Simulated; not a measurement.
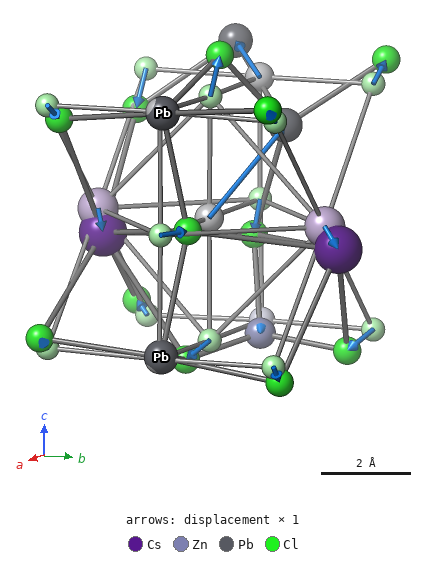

This is a relaxation of a defect cell of composition Cs8ZnPb8Cl24. The starting structure is drawn faded, the final one solid; blue arrows show the displacements, at their true length.

The picture is a ball-and-stick view of the atoms within 5.8 Å of the atom that moves most (axes of the cell of the calculation (origin shifted)), seen slightly off an axis.

Method: DFT, PBEsol, PAW, plane waves. (plane-wave cutoff 420 eV; k-point mesh 1 × 1 × 1; mesh shifted by (0.25, 0.25, 0.25); no spin polarisation; atoms relaxed in a fixed cell; force threshold 0.03 eV/Å; at most 80 steps)

Q: Atoms of which element are displaced furthest, and by how much?

A: Lead: up to 2.88 Å, against 1.02 Å for chlorine.

Q: Describe the change and its energy.

A: A Pb atom moves most: 2.88 Å along [−2 1 2]. By element the largest moves are Pb 2.88 Å, Cl 1.02 Å, Zn 0.76 Å, Cs 0.70 Å. The lattice vectors keep their values. Among the contacts that change: Cl–Pb 2.816 → 5.779 Å, Cl–Pb 4.900 → 2.758 Å, Cs–Pb 2.764 → 4.803 Å, Cl–Pb 2.809 → 4.444 Å. New near contacts form: Cl–Pb (4.90 → 2.76 Å), Pb–Pb (3.98 → 3.08 Å). Near contacts open: Cl–Cs (3.92 → 5.17 Å), Cl–Cs (4.00 → 5.22 Å), Cl–Cs (4.01 → 5.27 Å), Cl–Pb (2.79 → 3.87 Å). Bond angles that change, for instance: Cl–Pb–Cl 89.5° → 132.1°, Pb–Cl–Pb 179.1° → 148.0°, Cs–Cl–Cs 90.2° → 113.4°. Over 53 geometry steps the energy falls by 5.439 eV per cell of the calculation. The largest force component goes from 4.7 to 0.022 eV/Å.

Time and hardware: the PBEsol relaxation behind this (41 atoms in its input) took 68 s (wall time) on one NVIDIA GB300 GPU, with 8 threads of Arm Neoverse V2. Launch command: `dft run in.yaml --threads 8 --pin off --max-ram 118750MiB --runs-dir r --events-out ev --progress --plain --backend cuda --devices 0,`. The host was shared, and the program was a development build.
